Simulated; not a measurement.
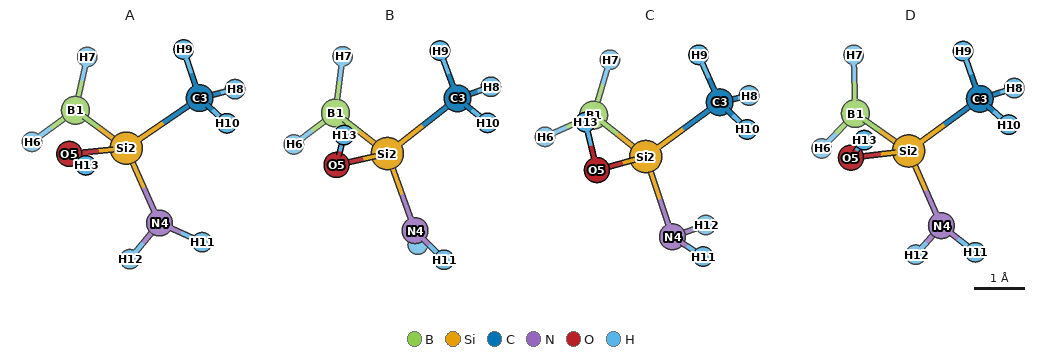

4 geometries from one relaxation of CH₈BNOSi, in shuffled order. The picture is a ball-and-stick view, seen at a tilt.

The run was meant to prepare an end point of a later path (torsion) calculation, from a guessed geometry; whether the relaxed structure still is that end point isn't judged here.

Level of theory: RKS CAM-B3LYP/6-31G*. Set-up: no spin polarisation; force threshold 0.015 eV/Å; at most 40 steps.

### Put them in the order of the run, from the start to the converged end.

C, B, D, A. They are steps 0, 6, 11, 23, at +0.990 eV, +0.178 eV, +0.059 eV relative to the last. H12 moves most after the best rigid fit: 1.39 Å. By element the largest moves are H 1.39 Å, O 0.41 Å, N 0.31 Å, B 0.24 Å, Si 0.17 Å, C 0.14 Å. Among the contacts that change: B1–Si2 1.906 → 2.006 Å, N4–H12 1.099 → 1.012 Å, O5–H13 1.032 → 0.966 Å, Si2–N4 1.789 → 1.730 Å. Among the angles between lasting bonds that change: Si2–N4–H12 103.6° → 121.0°, Si2–O5–H13 102.4° → 116.4°, Si2–N4–H11 108.6° → 122.2°. Among other motions, groups turn about Si2–O5 by about 105°. Over 20 accepted moves (23 points after the start) the energy falls by 0.990 eV. Largest force component: 3 eV/Å at the start, 0.011 eV/Å at the end. The line search rejected the trial steps at points 7, 14, 18 of the run, counted from 0. Cost: 94 s on 2 threads of Arm Neoverse V1, with other jobs on the host, peak memory 0.23 GiB.
